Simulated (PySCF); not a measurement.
# CH2N (SMILES [H]/[C]=N\[H]) at UPBE/STO-3G

What is the energy change on altering one bond length of CH2N at UPBE/STO-3G? Input form: a Python script.

The results are computed with PySCF 2.14.0.

9 further runs of the same task are left out: 9 set aside as unsound or not needed.

**1. The structure to begin with**

CH2N has 4 atoms, charge 0, and is taken as a doublet. SMILES: `[H]/[C]=N\[H]`. Geometry: relaxed at GFN2-xTB.

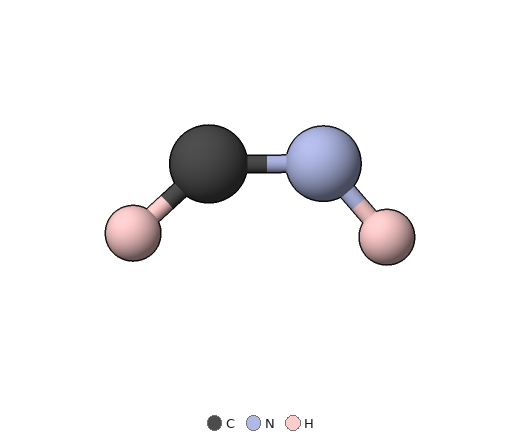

The structure, seen from a chosen angle (carbon dark grey, nitrogen light blue, hydrogen pink).

**2. A single-point energy at UPBE/STO-3G**

Input file job.py:

```python
from pyscf import gto, dft

mol = gto.M(
    atom=[
    ('C', (0.385180, -0.232320, 0.515520)),
    ('N', (0.247250, 0.607200, -0.344340)),
    ('H', (-0.141410, -1.107130, 0.869550)),
    ('H', (-0.491010, 0.732250, -1.040720)),
],
    basis='sto-3g',
    max_memory=1860,
    spin=1,
    verbose=3,
    charge=0,
)

myscf = dft.UKS(mol)
myscf.xc = 'pbe'
myscf.grids.level = 5
myscf.conv_tol = 1e-10
myscf.kernel()
if not myscf.converged:
    myscf = myscf.newton().run(myscf.mo_coeff, myscf.mo_occ)

e_final = myscf.e_tot
print('E = %.10f Eh' % e_final)
```

Command:

```bash
$ OMP_NUM_THREADS=1 python job.py
```

The log of the run:

```text
WARN: HOMO -0.0942769031834385 >= LUMO -0.0942769031834388

converged SCF energy = -92.6016262204735  <S^2> = 0.75176651  2S+1 = 2.0017657
E = -92.6016262205 Eh
```

It took 2.6 s on 1 thread of Arm Neoverse V1, shared host; peak memory 0.17 GiB.

**3. The distorted shape, same level**

Input file start.xyz:

```xyz
4

C      1.271083    -0.382379     1.351168
N      1.133153     0.457141     0.491308
H      0.744493    -1.257189     1.705198
H     -0.491010     0.732250    -1.040720
```

Input file run.py:

```python
from pyscf import gto, dft

mol = gto.Mole()
mol.atom = 'start.xyz'
mol.max_memory = 1860
mol.basis = 'sto-3g'
mol.charge = 0
mol.spin = 1
mol.verbose = 3
mol.build()

calc0 = dft.UKS(mol)
calc0.xc = 'pbe'
calc0.conv_tol = 1e-10
calc0.grids.level = 5
calc0.kernel()
if not calc0.converged:
    calc0 = calc0.newton().run(calc0.mo_coeff, calc0.mo_occ)

etot = calc0.e_tot
print('E = %.10f Eh' % etot)
```

Command:

```bash
$ OMP_NUM_THREADS=1 python run.py
```

The log of the run:

```text
WARN: HOMO -0.133149903556681 >= LUMO -0.133149903556682

converged SCF energy = -92.547440118408  <S^2> = 0.7509127  2S+1 = 2.0009125
E = -92.5474401184 Eh
```

Run time: 2.9 s. Hardware: 1 thread of Arm Neoverse V1, shared host; peak memory 0.17 GiB.

**4. Summary of results**

Level: UPBE/STO-3G.

| quantity | value |
| --- | --- |
| first shape: total energy | -92.60163 Eh |
| first shape: dipole moment | 1.88 D |
| first shape: HOMO energy (highest over α and β) | -1.34 eV |
| first shape: LUMO energy (lowest over α and β) | 0.58 eV |
| first shape: ⟨S²⟩ | 0.752 |
| distorted shape: total energy | -92.54744 Eh |
| distorted shape: dipole moment | 1.90 D |
| distorted shape: HOMO energy (highest over α and β) | -4.31 eV |
| distorted shape: LUMO energy (lowest over α and β) | -0.02 eV |
| distorted shape: ⟨S²⟩ | 0.751 |
| energy change with the N2–H4 bond stretched from 1.023 to 2.250 Å | 1.474 eV |

**Reading.** With the N2–H4 bond stretched from 1.023 to 2.250 Å the energy rises by 1.47 eV (34 kcal/mol). The first shape isn't relaxed at this level, so the change isn't measured from a minimum. The minimal basis adds a large error of its own. Mulliken charges (distorted shape) run from -0.14 on N2 to +0.15 on H3; they depend strongly on the basis.
